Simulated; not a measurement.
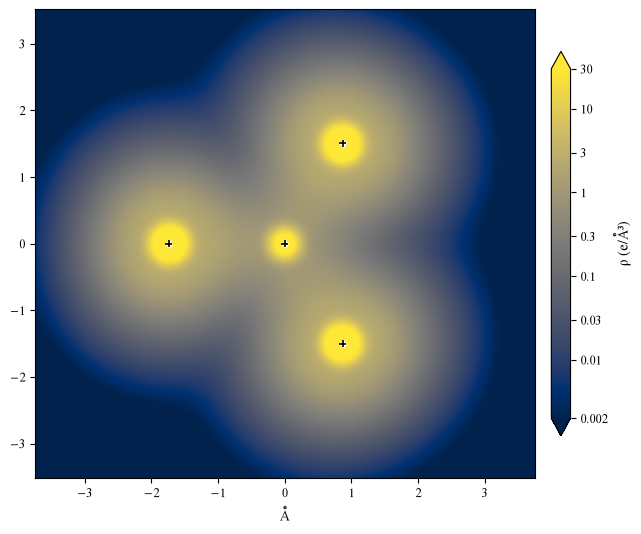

The electron density on a plane through atoms (crosses mark nuclei in the plane).

All numbers below come from RKS PBE0-D4/def2-TZVPP.

Candidates:
A. BCl$_{3}$ (SMILES ClB(Cl)Cl)
B. CH$_{10}$BNSi$_{2}$ (SMILES CBN([SiH3])[SiH3])
C. C$_{3}$H$_{10}$AlN (SMILES C[CH](C)[AlH][NH2])

Question: Which system is this?

Answer: Candidate A: BCl$_{3}$ on the molecular plane, which holds Cl and B. B–Cl (1.74 Å): ρ is about 1.4 e/Å³ halfway.

Timing: 3 timed runs behind this (PBE0-D4/def2-TZVPP single point) took 2 to 9.5 s of wall time each, on 2 to 4 threads of AMD EPYC 7R13 or Arm Neoverse V1, plus one NVIDIA H100 GPU for 2 of the runs. Shared hosts and GPUs; development build.
